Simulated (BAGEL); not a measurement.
# RI-MP2/def2-SVP (density fitting with qzvpp-jkfit) run of CH5FOSi (SMILES C[SiH](O)F)

What is the energy change on altering one bond length of CH5FOSi at RI-MP2/def2-SVP (density fitting with qzvpp-jkfit)? 

Program for the calculation: BAGEL 1.2.2.

36 further runs of the same task are left out: 3 that didn't finish, 33 set aside as unsound or not needed.

## 1. The molecule

The species is CH5FOSi (9 atoms), meant as a singlet with charge 0. As SMILES, `C[SiH](O)F`. The coordinates come from a PBE0-D4/def2-TZVP relaxation. This is one conformer, not always the lowest.

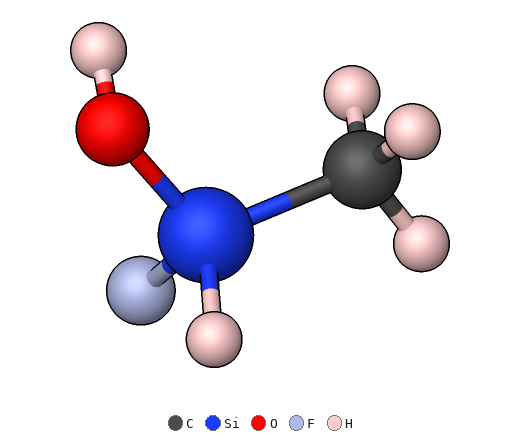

Viewed from a chosen angle; carbon dark grey, silicon blue, oxygen red, fluorine light blue, hydrogen pink.

## 2. The energy at RI-MP2/def2-SVP (density fitting with qzvpp-jkfit)

input.json

```json
{ "bagel" : [

{
  "title" : "molecule",
  "basis" : "svp",
  "df_basis" : "qzvpp-jkfit",
  "angstrom" : true,
  "geometry" : [
    { "atom" : "C", "xyz" : [      -1.059200,       0.382700,       0.202100 ] },
    { "atom" : "Si", "xyz" : [       0.598700,      -0.059400,      -0.491700 ] },
    { "atom" : "O", "xyz" : [       1.699800,      -0.426000,       0.658800 ] },
    { "atom" : "F", "xyz" : [       0.386100,      -1.319200,      -1.457200 ] },
    { "atom" : "H", "xyz" : [      -1.759300,       0.624200,      -0.601500 ] },
    { "atom" : "H", "xyz" : [      -0.982100,       1.251700,       0.860100 ] },
    { "atom" : "H", "xyz" : [      -1.484000,      -0.445000,       0.776700 ] },
    { "atom" : "H", "xyz" : [       1.214000,       1.018000,      -1.292600 ] },
    { "atom" : "H", "xyz" : [       1.474600,      -1.073100,       1.328200 ] }
  ]
},

{ "title" : "hf" },

{ "title" : "mp2", "ncore" : 8 }

]}
```

Command:

```bash
$ BAGEL_NUM_THREADS=1 BAGEL input.json > input.out
```

The log of the run:

```text
* using 1 threads per process

  ===============================================================
  ===============================================================

  *** Geometry ***

  { "atom" : "C", "xyz" : [     -2.001598,      0.723198,      0.381914 ] },
  { "atom" : "Si", "xyz" : [      1.131379,     -0.112250,     -0.929178 ] },
  { "atom" : "O", "xyz" : [      3.212156,     -0.805023,      1.244952 ] },
  { "atom" : "F", "xyz" : [      0.729623,     -2.492927,     -2.753709 ] },
  { "atom" : "H", "xyz" : [     -3.324595,      1.179567,     -1.136670 ] },
  { "atom" : "H", "xyz" : [     -1.855900,      2.365370,      1.625353 ] },
  { "atom" : "H", "xyz" : [     -2.804354,     -0.840928,      1.467750 ] },
  { "atom" : "H", "xyz" : [      2.294128,      1.923741,     -2.442660 ] },
  { "atom" : "H", "xyz" : [      2.786590,     -2.027865,      2.509934 ] },

  Number of auxiliary basis functions:      447

  Since a DF basis is specified, we compute 2- and 3-index integrals:
    o Being stored without compression. Storage requirement is 0.026 GB

  Number of basis functions:       85
  Number of electrons      :       42

    * METHOD: MOLECULE                             0.20

  *** RHF ***

  === Nuclear Repulsion ===
   183.3301962039

      * DIIS with orbital gradients will be used.

  === RHF iteration (svp) ===
      0       -503.61681242          0.02166823           0.06
      1       -503.79685157          0.01263755           0.05
      2       -503.87396124          0.00145448           0.05
      3       -503.87524559          0.00048955           0.05
      4       -503.87537707          0.00006896           0.05
      5       -503.87538069          0.00001602           0.05
      6       -503.87538089          0.00000807           0.05
      7       -503.87538093          0.00000141           0.05
      8       -503.87538093          0.00000034           0.05
      9       -503.87538093          0.00000012           0.05
     10       -503.87538093          0.00000006           0.05
     11       -503.87538093          0.00000001           0.05
     12       -503.87538093          0.00000000           0.05
    * SCF iteration converged.

    * Permanent dipole moment:
           (    0.563288,    -0.128740,    -0.723549) a.u.

    * METHOD: HF                                   0.84

  *** RHF ***

  === Nuclear Repulsion ===
   183.3301962039

      * DIIS with orbital gradients will be used.

  === RHF iteration (svp) ===
      0       -503.87538093          0.00000000           0.05
    * SCF iteration converged.

    * Permanent dipole moment:
           (    0.563287,    -0.128740,    -0.723549) a.u.

  === DF-MP2 calculation ===

    * freezing 8 orbitals
    * 3-index integral transformation done
    * assembly done

      MP2 correlation energy:   -0.6134396025      0.04

      MP2 total energy:       -504.4888205332

    * METHOD: MP2                                  0.16

  ===============================================================
```

Run time: 1.3 s. Hardware: 1 thread of Arm Neoverse V1, shared host; peak memory 0.11 GiB.

## 3. The distorted shape at the same level

mp2.json

```json
{ "bagel" : [

{
  "title" : "molecule",
  "basis" : "svp",
  "df_basis" : "qzvpp-jkfit",
  "angstrom" : "true",
  "geometry" : [
    { "atom" : "C", "xyz" : [      -1.389528,       0.492679,      -0.143048 ] },
    { "atom" : "Si", "xyz" : [       0.268372,       0.050579,      -0.836848 ] },
    { "atom" : "O", "xyz" : [       1.699800,      -0.426000,       0.658800 ] },
    { "atom" : "F", "xyz" : [       0.055772,      -1.209221,      -1.802348 ] },
    { "atom" : "H", "xyz" : [      -2.089628,       0.734179,      -0.946648 ] },
    { "atom" : "H", "xyz" : [      -1.312428,       1.361679,       0.514952 ] },
    { "atom" : "H", "xyz" : [      -1.814328,      -0.335021,       0.431552 ] },
    { "atom" : "H", "xyz" : [       0.883672,       1.127979,      -1.637748 ] },
    { "atom" : "H", "xyz" : [       1.474600,      -1.073100,       1.328200 ] }
  ]
},

{ "title" : "hf", "charge" : 0 },

{ "title" : "mp2", "charge" : 0, "ncore" : 8 }

]}
```

Command:

```bash
$ BAGEL_NUM_THREADS=1 BAGEL mp2.json > mp2.out
```

The log of the run:

```text
* using 1 threads per process

  ===============================================================
  ===============================================================

  *** Geometry ***

  { "atom" : "C", "xyz" : [     -2.625827,      0.931028,     -0.270322 ] },
  { "atom" : "Si", "xyz" : [      0.507150,      0.095580,     -1.581414 ] },
  { "atom" : "O", "xyz" : [      3.212156,     -0.805023,      1.244952 ] },
  { "atom" : "F", "xyz" : [      0.105394,     -2.285097,     -3.405944 ] },
  { "atom" : "H", "xyz" : [     -3.948825,      1.387397,     -1.788905 ] },
  { "atom" : "H", "xyz" : [     -2.480129,      2.573200,      0.973118 ] },
  { "atom" : "H", "xyz" : [     -3.428583,     -0.633098,      0.815515 ] },
  { "atom" : "H", "xyz" : [      1.669898,      2.131571,     -3.094895 ] },
  { "atom" : "H", "xyz" : [      2.786590,     -2.027865,      2.509934 ] },

  Number of auxiliary basis functions:      447

  Since a DF basis is specified, we compute 2- and 3-index integrals:
    o Being stored without compression. Storage requirement is 0.026 GB

  Number of basis functions:       85
  Number of electrons      :       42

    * METHOD: MOLECULE                             0.20

  *** RHF ***

  === Nuclear Repulsion ===
   170.3619396112

      * DIIS with orbital gradients will be used.

  === RHF iteration (svp) ===
      0       -503.47426423          0.02395801           0.06
      1       -503.65858248          0.01663609           0.05
      2       -503.79722503          0.00193743           0.05
      3       -503.79944326          0.00075550           0.05
      4       -503.79982494          0.00015597           0.05
      5       -503.79984954          0.00006754           0.05
      6       -503.79985471          0.00002900           0.05
      7       -503.79985633          0.00000574           0.05
      8       -503.79985639          0.00000182           0.05
      9       -503.79985639          0.00000096           0.05
     10       -503.79985639          0.00000026           0.05
     11       -503.79985639          0.00000011           0.05
     12       -503.79985639          0.00000004           0.05
     13       -503.79985639          0.00000001           0.05
     14       -503.79985639          0.00000001           0.05
    * SCF iteration converged.

    * Permanent dipole moment:
           (    1.175753,    -0.416867,    -0.111227) a.u.

    * METHOD: HF                                   0.94

  *** RHF ***

  === Nuclear Repulsion ===
   170.3619396112

      * DIIS with orbital gradients will be used.

  === RHF iteration (svp) ===
      0       -503.79985639          0.00000000           0.05
    * SCF iteration converged.

    * Permanent dipole moment:
           (    1.175753,    -0.416867,    -0.111228) a.u.

  === DF-MP2 calculation ===

    * freezing 8 orbitals
    * 3-index integral transformation done
    * assembly done

      MP2 correlation energy:   -0.6229378152      0.04

      MP2 total energy:       -504.4227942060

    * METHOD: MP2                                  0.15

  ===============================================================
```

It took 1.4 s on 1 thread of Arm Neoverse V1, shared host; peak memory 0.11 GiB.

## 4. Outcome

At RI-MP2/def2-SVP (density fitting with qzvpp-jkfit), 8 core orbitals frozen:

| quantity | value |
| --- | --- |
| first shape: total energy | -504.48882 Eh |
| first shape: correlation energy (8 core orbitals frozen) | -613.4 mEh |
| distorted shape: total energy | -504.42279 Eh |
| distorted shape: correlation energy (8 core orbitals frozen) | -622.9 mEh |
| energy change with the Si2–O3 bond stretched from 1.634 to 2.124 Å | 1.797 eV |

**Reading.** With the Si2–O3 bond stretched from 1.634 to 2.124 Å the energy rises by 1.80 eV (41 kcal/mol). The first shape isn't relaxed at this level, so the change isn't measured from a minimum.
